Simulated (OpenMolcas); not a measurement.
**A workflow on Si2H3F3 (SMILES F[Si](F)(F)[SiH3])**

We compute a single-point energy (HF/ANO-RCC-MB), then a single-point energy (CASSCF(2,2)/ANO-RCC-VDZP), then an energy scan (CASPT2(2,2)/ANO-RCC-VDZP), then the energy along one coordinate (SC-NEVPT2(2,2)/ANO-RCC-VDZP), then the energy along one coordinate (MC-PDFT[tPBE](2,2)/ANO-RCC-VDZP) of Si2H3F3. 

The results are computed with OpenMolcas 26.06.

## (1) The structure to begin with

The species is Si2H3F3 (8 atoms), meant as a singlet with charge 0. As SMILES, `F[Si](F)(F)[SiH3]`. The coordinates come from a PBE0-D4/def2-TZVP relaxation.

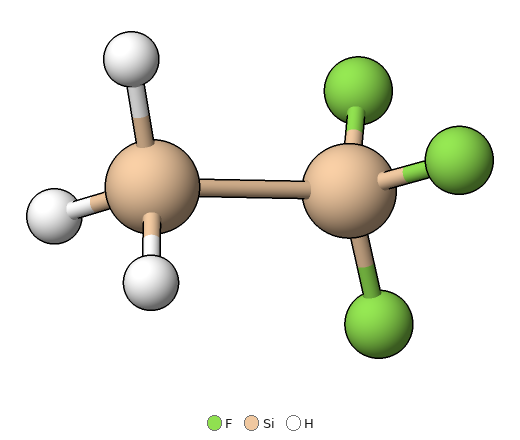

Viewed from a chosen angle; fluorine green, silicon light orange, hydrogen white.

## (2) The energy at HF/ANO-RCC-MB (DKH2) (run 1)

The input, input.xyz:

```xyz
8

F      1.310500    -1.060500     1.504800
Si     0.534400    -0.990500     0.128500
F     -0.479300    -2.204500     0.107900
F      1.595600    -1.255900    -1.013900
Si    -0.550700     1.050400    -0.152600
H     -1.525600     1.227900     0.951900
H      0.460600     2.135800    -0.122800
H     -1.253300     1.040400    -1.459500
```

The input, step1.inp:

```
&GATEWAY
Coord=input.xyz
Basis=ANO-RCC-MB
Group=NoSym
&SEWARD
&SCF
PrOrbitals=0
&LOCALISATION
Occupied
Freeze
Pipek-Mezey
&LOCALISATION
FileOrb=$Project.LocOrb
Virtual
Pipek-Mezey
```

Run with:

```console
export MOLCAS_MEM=1860
pymolcas step1.inp > step1.log
```

Output:

```text
--- Start Module: gateway ---
[...]
--- Stop Module: gateway /rc=_RC_ALL_IS_WELL_ ---
[...]
      Basis functions           36
[...]
       Convergence after   8 Iterations
[...]
::    Total SCF energy                               -879.2762639633
[...]
      Total spin, S                                     0.0000000000
[...]
      Total electronic charge=   58.000000
      Total            charge=   -0.000000
[...]
      Dipole Moment (debye):
      Origin of the operator (angstrom)=    0.3735   -0.6879    0.0868
                   X= -1.2194E+00               Y=  2.2943E+00               Z= -3.1567E-01           Total=  2.6174E+00
      Quadrupole Moment (debye*angstrom):
[...]
--- Start Module: localisation ---
[...]
--- Stop Module: localisation /rc=_RC_ALL_IS_WELL_ ---
--- Start Module: localisation ---
[...]
--- Stop Module: localisation /rc=_RC_ALL_IS_WELL_ ---
[...]
```

Run time: 3.6 s. Hardware: 1 thread of Arm Neoverse V1, shared host; peak memory 0.41 GiB.

## (3) The energy at CASSCF(2,2)/ANO-RCC-VDZP (DKH2, RICD fitting) (run 2)

input.xyz is that of step 2.

The input, step2.inp:

```
* F3H3Si2 CASSCF
&gateway
coord=input.xyz
basis=ANO-RCC-MB
group=NoSym
&seward
&rasscf
fileorb=$CurrDir/step1.LocOrb
alter=2
1 22 29
1 30 32
spin=1
nactel=2 0 0
inactive=28
ras2=2
orblisting=Nothing
>>> COPY $Project.RunFile RUNFIL1
>>> COPY $Project.RasOrb INPORB
&gateway
coord=input.xyz
basis=ANO-RCC-VDZP
group=NoSym
ricd
&seward
>>> COPY $Project.RunFile RUNFIL2
&expbas
&rasscf
fileorb=$Project.ExpOrb
spin=1
nactel=2 0 0
inactive=28
ras2=2
orblisting=Nothing
orbappear=Compact
```

Run with:

```console
export MOLCAS_MEM=1860
pymolcas step2.inp > step2.log
```

Output:

```text
--- Start Module: gateway ---
[...]
--- Stop Module: gateway /rc=_RC_ALL_IS_WELL_ ---
[...]
      Basis functions           36
[...]
      Number of active orbitals                  2
[...]
      Spin quantum number                      0.0
[...]
      Active orbitals                            2
[...]
      Number of CSFs                             3
[...]
      Number of root(s) required                 1
[...]
      Convergence after 10 iterations
[...]
      printout of CI-coefficients larger than  0.05 for root  1
      energy=    -879.285905
      conf/sym  11     Coeff  Weight
             1  20   0.99692 0.99385
             3  02  -0.07842 0.00615
      Natural orbitals and occupation numbers for root  1
      sym 1:   1.987701   0.012299
      ************************************************************************************************************************
      *                                                    Final results                                                     *
[...]
::    RASSCF root number  1 Total energy:   -879.28590540
[...]
      Basis functions           93
[...]
--- Start Module: expbas ---
[...]
--- Stop Module: expbas /rc=_RC_ALL_IS_WELL_ ---
--- Start Module: rasscf ---
[...]
      Convergence after 19 iterations
[...]
      Natural orbitals and occupation numbers for root  1
      sym 1:   1.987032   0.012968
      ************************************************************************************************************************
      *                                                    Final results                                                     *
[...]
::    RASSCF root number  1 Total energy:   -879.73660335
[...]
      Total electronic charge=   58.000000
      Total            charge=   -0.000000
[...]
      Dipole Moment (debye):
      Origin of the operator (angstrom)=    0.3735   -0.6879    0.0868
                   X= -1.2166E+00               Y=  2.3685E+00               Z= -2.4806E-01           Total=  2.6742E+00
      Quadrupole Moment (debye*angstrom):
[...]
--- Stop Module: rasscf /rc=_RC_ALL_IS_WELL_ ---
[...]
```

Wall time 14 s (1 thread of Arm Neoverse V1, shared host); peak memory 0.41 GiB.

## (4) The energy along one coordinate at CASPT2(2,2)/ANO-RCC-VDZP (DKH2, RICD fitting, ipea shift 0.25 Eh, pt2 variant SS) (run 3)

The input, step3.input:

```
* F3H3Si2 CASPT2
>>> EXPORT MOLCAS_PRINT=2
>>> COPY $CurrDir/step2.RasOrb $Project.RasOrb
>>> ForEach K in (1, 2, 3, 4, 5, 6, 7, 8, 9)

&GATEWAY
  Coord=$CurrDir/point$K.xyz
  Basis=ANO-RCC-VDZP
  Group=NoSym
  RICD

&SEWARD

&RASSCF
  FileOrb=$Project.RasOrb
  Spin=1
  Nactel=2 0 0
  Inactive=28
  Ras2=2
  OrbListing=Nothing
  OrbAppear=Compact

&CASPT2
  Imaginary=0.2
  Frozen=13
>>> EndDo
```

Run with:

```console
export MOLCAS_MEM=1860
pymolcas step3.input > step3.log
```

Output:

```text
[...]
      Basis functions           93
[...]
      Number of active orbitals                  2
[...]
      Spin quantum number                      0.0
[...]
      Active orbitals                            2
[...]
      Number of CSFs                             3
[...]
      Number of root(s) required                 1
[...]
      Convergence after 12 iterations
[...]
      printout of CI-coefficients larger than  0.05 for root  1
      energy=    -879.706565
      conf/sym  11     Coeff  Weight
             1  20   0.99789 0.99579
             3  02  -0.06487 0.00421
      Natural orbitals and occupation numbers for root  1
      sym 1:   1.991584   0.008416
      ************************************************************************************************************************
      *                                                    Final results                                                     *
[...]
::    RASSCF root number  1 Total energy:   -879.70656549
[...]
      E2 (Variational):          -0.7464355108
[...]
::    CASPT2 Root  1     Total energy:   -880.45300100
[...]
      Convergence after 12 iterations
[...]
      Natural orbitals and occupation numbers for root  1
      sym 1:   1.987017   0.012983
      ************************************************************************************************************************
      *                                                    Final results                                                     *
[...]
      Convergence after 22 iterations
[...]
      Natural orbitals and occupation numbers for root  1
      sym 1:   1.817084   0.182916
      ************************************************************************************************************************
      *                                                    Final results                                                     *
[...]
      Convergence after 22 iterations
[...]
      Natural orbitals and occupation numbers for root  1
      sym 1:   1.534940   0.465060
      ************************************************************************************************************************
      *                                                    Final results                                                     *
[...]
      Convergence after 24 iterations
[...]
      Natural orbitals and occupation numbers for root  1
      sym 1:   1.220372   0.779628
      ************************************************************************************************************************
      *                                                    Final results                                                     *
[...]
::    RASSCF root number  1 Total energy:   -879.53675540
[...]
::    CASPT2 Root  1     Total energy:   -880.24684096
[...]
      Convergence after 32 iterations
[...]
      Natural orbitals and occupation numbers for root  1
      sym 1:   1.049451   0.950549
      ************************************************************************************************************************
      *                                                    Final results                                                     *
[...]
::    RASSCF root number  1 Total energy:   -879.53428740
[...]
      Dipole Moment (debye):
      Origin of the operator (angstrom)=    0.6278   -0.7108    0.5378
                   X= -5.3200E-01               Y=  2.1005E+00               Z=  7.9159E-01           Total=  2.3069E+00
      Quadrupole Moment (debye*angstrom):
[...]
      E2 (Variational):          -0.7069082568
      Total energy:            -880.2411956608
[...]
      Reference weight:           0.83110
[...]
::    CASPT2 Root  1     Total energy:   -880.24119566
[...]
```

It took 1.7 min on 1 thread of Arm Neoverse V1, shared host; peak memory 0.084 GiB.

The scan, from its lowest point:

```tsv
Si2–F1 (Å)	energy (kJ/mol)
1.423	85.2
1.582	0.0
1.740	19.4
1.977	117.4
2.293	267.9
2.689	429.2
3.163	562.9
3.796	626.5
4.745	641.3
```

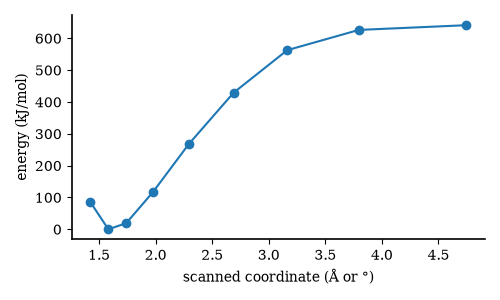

Energy along the scan.

## (5) An energy scan at SC-NEVPT2(2,2)/ANO-RCC-VDZP (DKH2, RICD fitting, pt2 variant SC-NEVPT2) (run 4)

The input, step4.input:

```
>>> COPY $CurrDir/step2.RasOrb $Project.RasOrb
>>> ForEach K in (1, 2, 3, 4, 5, 6, 7, 8, 9)
&GATEWAY
Coord = $CurrDir/point$K.xyz
Basis = ANO-RCC-VDZP
Group = NoSym
RICD
&SEWARD
&RASSCF
FileOrb = $Project.RasOrb
Spin = 1
Nactel = 2 0 0
Inactive = 28
Ras2 = 2
OrbListing = Nothing
OrbAppear = Compact
&CASPT2
SC-NEVPT2
Frozen = 13
>>> EndDo
```

Run with:

```console
export MOLCAS_MEM=1860
pymolcas step4.input > step4.log
```

Output:

```text
--- Start Module: gateway ---
[...]
--- Stop Module: gateway /rc=_RC_ALL_IS_WELL_ ---
[...]
      Basis functions           93
[...]
      Number of active orbitals                  2
[...]
      Spin quantum number                      0.0
[...]
      Active orbitals                            2
[...]
      Number of CSFs                             3
[...]
      Number of root(s) required                 1
[...]
      Convergence after 12 iterations
[...]
      printout of CI-coefficients larger than  0.05 for root  1
      energy=    -879.706565
      conf/sym  11     Coeff  Weight
             1  20   0.99789 0.99579
             3  02  -0.06487 0.00421
      Natural orbitals and occupation numbers for root  1
      sym 1:   1.991584   0.008416
      ************************************************************************************************************************
      *                                                    Final results                                                     *
[...]
::    RASSCF root number  1 Total energy:   -879.70656549
[...]
      E2 (Variational):          -0.7407175180
[...]
::    SC-NEVPT2 Root  1     Total energy:   -880.44718517
[...]
      Convergence after 12 iterations
[...]
      Natural orbitals and occupation numbers for root  1
      sym 1:   1.987017   0.012983
      ************************************************************************************************************************
      *                                                    Final results                                                     *
[...]
      Convergence after 22 iterations
[...]
      Natural orbitals and occupation numbers for root  1
      sym 1:   1.817084   0.182916
      ************************************************************************************************************************
      *                                                    Final results                                                     *
[...]
      Convergence after 22 iterations
[...]
      Natural orbitals and occupation numbers for root  1
      sym 1:   1.534940   0.465060
      ************************************************************************************************************************
      *                                                    Final results                                                     *
[...]
      Convergence after 24 iterations
[...]
      Natural orbitals and occupation numbers for root  1
      sym 1:   1.220372   0.779628
      ************************************************************************************************************************
      *                                                    Final results                                                     *
[...]
::    RASSCF root number  1 Total energy:   -879.53675540
[...]
::    SC-NEVPT2 Root  1     Total energy:   -880.24186316
[...]
--- Start Module: rasscf ---
[...]
      Convergence after 32 iterations
[...]
      Natural orbitals and occupation numbers for root  1
      sym 1:   1.049451   0.950549
      ************************************************************************************************************************
      *                                                    Final results                                                     *
[...]
::    RASSCF root number  1 Total energy:   -879.53428740
[...]
      Total electronic charge=   58.000000
      Total            charge=   -0.000000
[...]
--- Stop Module: rasscf /rc=_RC_ALL_IS_WELL_ ---
[...]
      E2 (Variational):          -0.7023616002
      Total energy:            -880.2366490042
[...]
      Reference weight:           0.83123
[...]
::    SC-NEVPT2 Root  1     Total energy:   -880.23664900
[...]
```

It took 96 s on 1 thread of Arm Neoverse V1, shared host; peak memory 0.084 GiB.

The scan, from its lowest point:

```tsv
Si2–F1 (Å)	energy (kJ/mol)
1.423	89.6
1.582	0.0
1.740	13.7
1.977	105.2
2.293	254.0
2.689	422.8
3.163	566.1
3.796	628.7
4.745	642.4
```

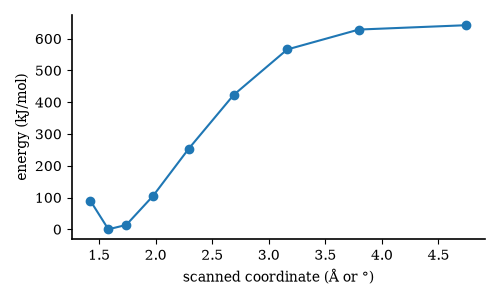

Energy along the scan.

## (6) The energy along one coordinate at MC-PDFT[tPBE](2,2)/ANO-RCC-VDZP (DKH2, RICD fitting) (run 5)

The input, step5.inp:

```
>>> COPY $CurrDir/step2.RasOrb $Project.RasOrb
>>> ForEach K in (1, 2, 3, 4, 5, 6, 7, 8, 9)

&GATEWAY
 Coord=$CurrDir/point$K.xyz
 Basis=ANO-RCC-VDZP
 Group=NoSym
 RICD

&SEWARD

&RASSCF
 FileOrb=$Project.RasOrb
 Spin=1
 Nactel=2 0 0
 Inactive=28
 Ras2=2
 OrbListing=Nothing
 OrbAppear=Compact

&MCPDFT
 KSDFT=T:PBE
>>> EndDo
```

Run with:

```console
export MOLCAS_MEM=1860
pymolcas step5.inp > step5.log
```

Output:

```text
--- Start Module: gateway ---
[...]
--- Stop Module: gateway /rc=_RC_ALL_IS_WELL_ ---
[...]
      Basis functions           93
[...]
      Number of active orbitals                  2
[...]
      Spin quantum number                      0.0
[...]
      Active orbitals                            2
[...]
      Number of CSFs                             3
[...]
      Number of root(s) required                 1
[...]
      Convergence after 12 iterations
[...]
      printout of CI-coefficients larger than  0.05 for root  1
      energy=    -879.706565
      conf/sym  11     Coeff  Weight
             1  20   0.99789 0.99579
             3  02  -0.06487 0.00421
      Natural orbitals and occupation numbers for root  1
      sym 1:   1.991584   0.008416
      ************************************************************************************************************************
      *                                                    Final results                                                     *
[...]
::    RASSCF root number  1 Total energy:   -879.70656549
[...]
::    MCPDFT root number  1 Total energy:   -881.46656464
[...]
      Convergence after 12 iterations
[...]
      Natural orbitals and occupation numbers for root  1
      sym 1:   1.987017   0.012983
      ************************************************************************************************************************
      *                                                    Final results                                                     *
[...]
      Convergence after 22 iterations
[...]
      Natural orbitals and occupation numbers for root  1
      sym 1:   1.817084   0.182916
      ************************************************************************************************************************
      *                                                    Final results                                                     *
[...]
      Convergence after 22 iterations
[...]
      Natural orbitals and occupation numbers for root  1
      sym 1:   1.534940   0.465060
      ************************************************************************************************************************
      *                                                    Final results                                                     *
[...]
      Convergence after 24 iterations
[...]
      Natural orbitals and occupation numbers for root  1
      sym 1:   1.220372   0.779628
      ************************************************************************************************************************
      *                                                    Final results                                                     *
[...]
::    RASSCF root number  1 Total energy:   -879.53675540
[...]
::    MCPDFT root number  1 Total energy:   -881.25966967
[...]
      Convergence after 32 iterations
[...]
      Natural orbitals and occupation numbers for root  1
      sym 1:   1.049451   0.950549
      ************************************************************************************************************************
      *                                                    Final results                                                     *
[...]
::    RASSCF root number  1 Total energy:   -879.53428740
[...]
      Total electronic charge=   58.000000
      Total            charge=   -0.000000
[...]
      Dipole Moment (debye):
      Origin of the operator (angstrom)=    0.6278   -0.7108    0.5378
                   X= -5.3200E-01               Y=  2.1005E+00               Z=  7.9159E-01           Total=  2.3069E+00
      Quadrupole Moment (debye*angstrom):
[...]
::    MCPDFT root number  1 Total energy:   -881.25338482
[...]
```

Run time: 1.7 min. Hardware: 1 thread of Arm Neoverse V1, shared host; peak memory 0.084 GiB.

The scan, from its lowest point:

```tsv
Si2–F1 (Å)	energy (kJ/mol)
1.423	87.6
1.582	0.0
1.740	15.8
1.977	106.7
2.293	245.6
2.689	397.6
3.163	549.7
3.796	630.8
4.745	647.3
```

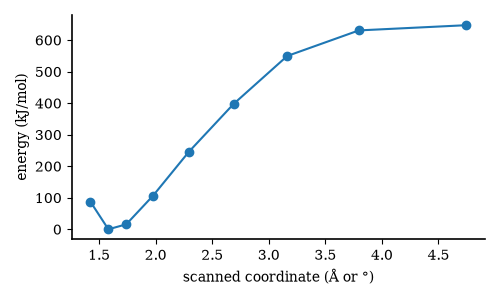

Energy along the scan.

## (7) Outcome

| quantity | value |
| --- | --- |
| run 1, HF/ANO-RCC-MB: total energy | -879.27626 Eh |
| run 1, HF/ANO-RCC-MB: dipole moment | 2.62 D |
| run 1, HF/ANO-RCC-MB: HOMO energy | -13.25 eV |
| run 1, HF/ANO-RCC-MB: LUMO energy | 3.87 eV |
| run 1, HF/ANO-RCC-MB: HOMO–LUMO gap | 17.12 eV |
| run 2, CASSCF(2,2)/ANO-RCC-VDZP: total energy | -879.73660 Eh |
| run 2, CASSCF(2,2)/ANO-RCC-VDZP: dipole moment (CASSCF density) | 2.67 D |
| run 3, CASPT2(2,2)/ANO-RCC-VDZP: lowest energy of the scan | -880.48546 Eh |
| run 4, SC-NEVPT2(2,2)/ANO-RCC-VDZP: lowest energy of the scan | -880.48133 Eh |
| run 5, MC-PDFT[tPBE](2,2)/ANO-RCC-VDZP: lowest energy of the scan | -881.49992 Eh |

**Reading.** Mulliken charges (run 1, HF/ANO-RCC-MB) run from -0.59 on F1 to +1.78 on Si2; they depend strongly on the basis.
